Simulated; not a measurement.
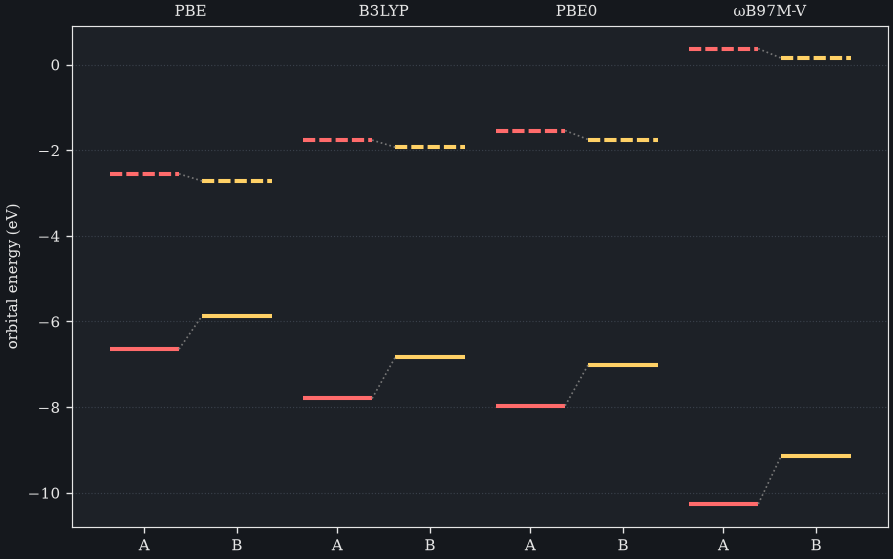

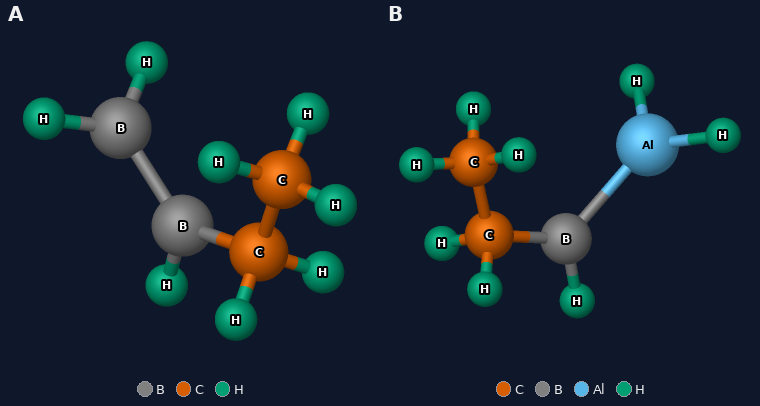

One change: A, C₂H₈B₂ (SMILES BBCC), becomes B, C₂H₈AlB (SMILES CC[BH][AlH2]). BH₂ on B is replaced by AlH₂. HOMO (solid) and LUMO (dashed) computed in def2-TZVPP at PBE0-D4/def2-TZVP geometries, both minima by their frequencies, gas phase. Empty levels above zero depend strongly on the basis.

What does the change do to HOMO and LUMO?

Answer. PBE: the HOMO rises by 0.78 eV, the LUMO falls by 0.17 eV, and the separation goes from 4.09 to 3.15 eV. B3LYP: the HOMO rises by 0.96 eV, the LUMO falls by 0.17 eV, and the separation goes from 6.03 to 4.90 eV. PBE0: the HOMO rises by 0.96 eV, the LUMO falls by 0.21 eV, and the separation goes from 6.43 to 5.25 eV. ωB97M-V: the HOMO rises by 1.13 eV, the LUMO falls by 0.22 eV, and the separation goes from 10.63 to 9.28 eV.

Do the functionals agree on the effect?

Answer. They agree on the direction for both levels; the HOMO shift lies between 0.78 and 1.13 eV and the LUMO shift between −0.22 and −0.17 eV, while the separations themselves differ by up to 6.5 eV between functionals.

Note: one conformer of each flexible molecule.
